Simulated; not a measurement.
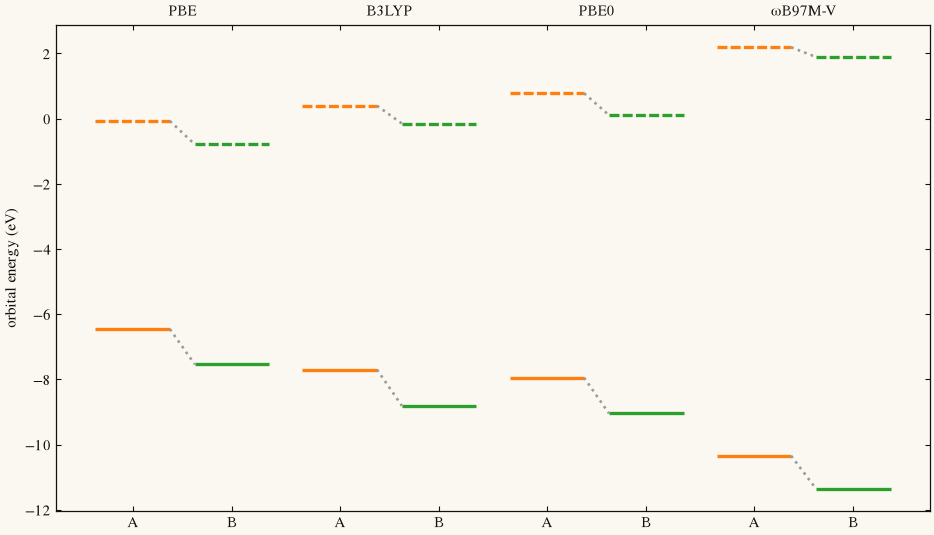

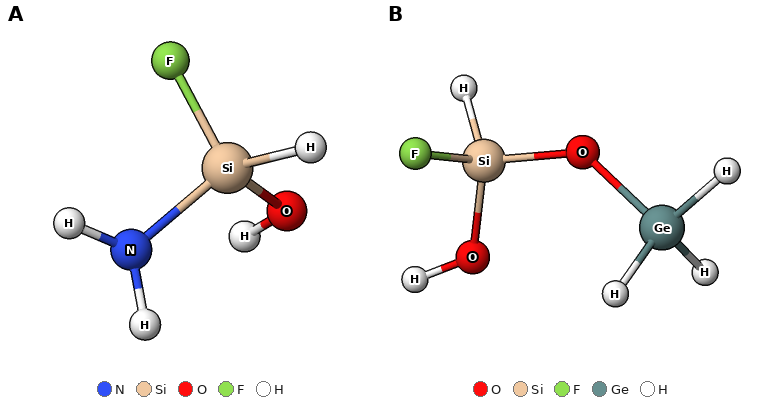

One change: A, SiNH₄OF (SMILES N[Si@@H](O)F), becomes B, GeSiH₅O₂F (SMILES O[Si@@H](F)[O][GeH3]). NH₂ on Si is replaced by GeH₃O (bound through O). HOMO (solid) and LUMO (dashed) computed in def2-TZVPP at PBE0-D4/def2-TZVP geometries, both minima by their frequencies, gas phase. Empty levels above zero depend strongly on the basis.

Question: What does the change do to HOMO and LUMO?

Answer: PBE: the HOMO falls by 1.08 eV, the LUMO falls by 0.72 eV, and the separation goes from 6.38 to 6.75 eV. B3LYP: the HOMO falls by 1.11 eV, the LUMO falls by 0.55 eV, and the separation goes from 8.10 to 8.66 eV. PBE0: the HOMO falls by 1.10 eV, the LUMO falls by 0.67 eV, and the separation goes from 8.73 to 9.15 eV. ωB97M-V: the HOMO falls by 1.01 eV, the LUMO falls by 0.30 eV, and the separation goes from 12.54 to 13.25 eV.

Question: Do the functionals agree on the effect?

Answer: They agree on the direction for both levels; the HOMO shift lies between −1.11 and −1.01 eV and the LUMO shift between −0.72 and −0.30 eV, while the separations themselves differ by up to 6.5 eV between functionals.

Note: one conformer of each flexible molecule.
